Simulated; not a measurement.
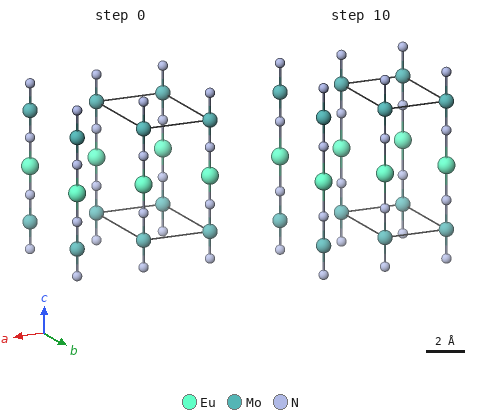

The structure of solid EuMoN2 (a generated structure, set up in P6/mmm) (coarse preliminary run) before (left) and after (right) a relaxation, at one scale.

Style: ball-and-stick. Shown: the cell of the calculation, repeated 2 × 1 × 1 with one cell outlined, from a free direction.

The calculation used an electronic-structure code, DFT PBE, scalar-relativistic, plane waves, PAW. Settings: plane-wave cutoff 420 eV; k-point mesh 6 × 6 × 4; occupations gaussian; smearing width 0.1 eV; collinear spin; cell and atoms relaxed; force threshold 0.04 eV/Å; at most 70 steps.

### What changed between the two?

The energy falls by 2.402 eV per cell of the calculation in 7 accepted moves (10 points after the start). Largest force component: 0.42 eV/Å at the start, 0.012 eV/Å at the end. The pressure goes from 24.65 to 0.00 GPa. The line search rejected the trial step at point 6 of the run, counted from 0. The SCF was repeated twice at an unchanged geometry on a basis and grid sized afresh for the cell, which shifted the energy by 35.6 meV per cell of the calculation at most. The largest moves relative to the cell, 0.13 Å, are those of N atoms. Mo and Eu stay in place. The drawn cell changes as follows: a = b 3.612 → 3.340 Å (−7.5 %), c 7.051 → 8.118 Å (+15.1 %); the volume changes by −1.5 %. Among the contacts that change: Eu–N 1.808 → 2.211 Å, Eu–Eu 3.612 → 3.340 Å, Mo–N 1.717 → 1.848 Å. The space group stays P6/mmm (No. 191). Cost: 94 s on 1 thread of Intel(R) Xeon(R) Platinum 8175M CPU @ 2.50GHz (Skylake/Cascade Lake), with other jobs on the host, peak memory 0.48 GiB.

Limits of the set-up: 4f states are treated without a Hubbard U.
